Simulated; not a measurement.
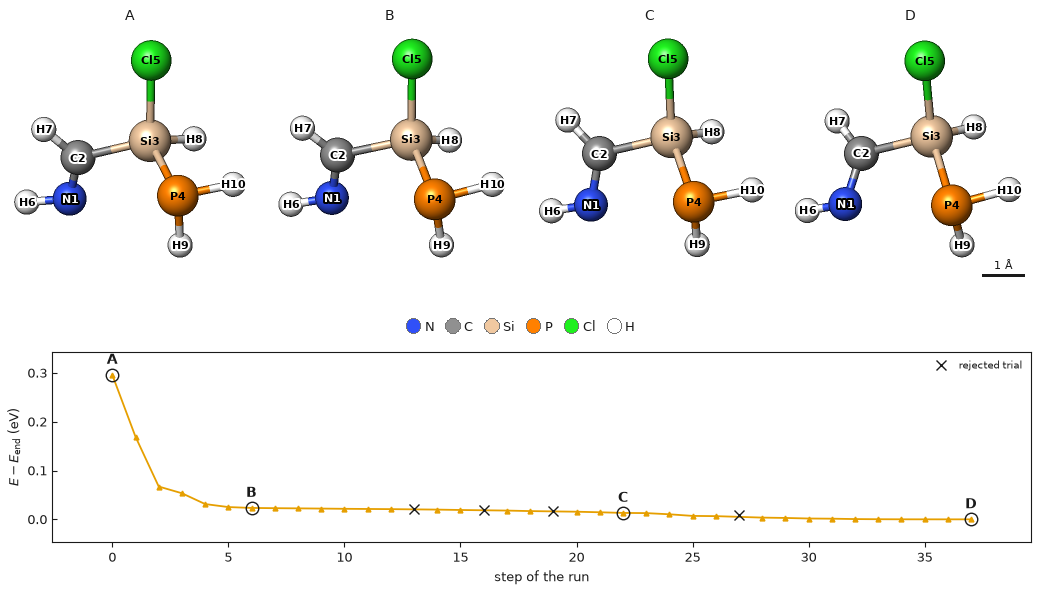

Frames of a relaxation of CH$_{5}$ClNPSi, marked on the history of the run. Style: ball-and-stick. Shown at a tilt.

The run was meant to prepare an end point of a later path (inversion) calculation, from a guessed geometry; whether the relaxed structure still is that end point isn't judged here.

Theory: RKS PBE0-D4/6-31G* in the program. (no spin polarisation; force threshold 0.015 eV/Å; at most 40 steps)

What happens along the run?

Answer. H7 moves most after the best rigid fit: 1.08 Å. By element the largest moves are H 1.08 Å, N 0.73 Å, P 0.31 Å, Cl 0.30 Å, C 0.18 Å, Si 0.12 Å. Near-neighbour distances that change, for instance: P4–H10 1.350 → 1.425 Å, N1–H6 1.067 → 1.026 Å, N1–C2 1.236 → 1.275 Å, Si3–P4 2.210 → 2.245 Å. Bond angles that change, for instance: C2–Si3–H8 116.1° → 109.9°, P4–Si3–H8 109.5° → 115.7°, Si3–P4–H10 99.0° → 93.6°. Among other motions, groups turn about C2–Si3 by about 60°. After 33 accepted moves (37 points after the start) the energy has fallen by 0.296 eV. The largest force component goes from 3.6 to 0.0063 eV/Å. The line search rejected the trial steps at points 13, 16, 19, 27 of the run, counted from 0. From step 0 to 6: H8 moves most (0.14 Å), energy −0.273 eV. From step 6 to 22: H7 moves most (0.55 Å), energy −0.010 eV. From step 22 to 37: H7 moves most (0.52 Å), energy −0.013 eV.

Run time: the PBE0-D4/6-31G* relaxation behind this (10 atoms in its input) took 95 s of wall time on 2 threads of Intel Xeon Platinum 8488C (Sapphire Rapids), with a peak memory of 0.24 GiB. The command was `dft run input.yaml --threads 2 --pin off --max-ram 3072MiB --backend cpu --events-out ev --progress --plain --runs-dir out`. The host was shared with other jobs. The program was a development build.
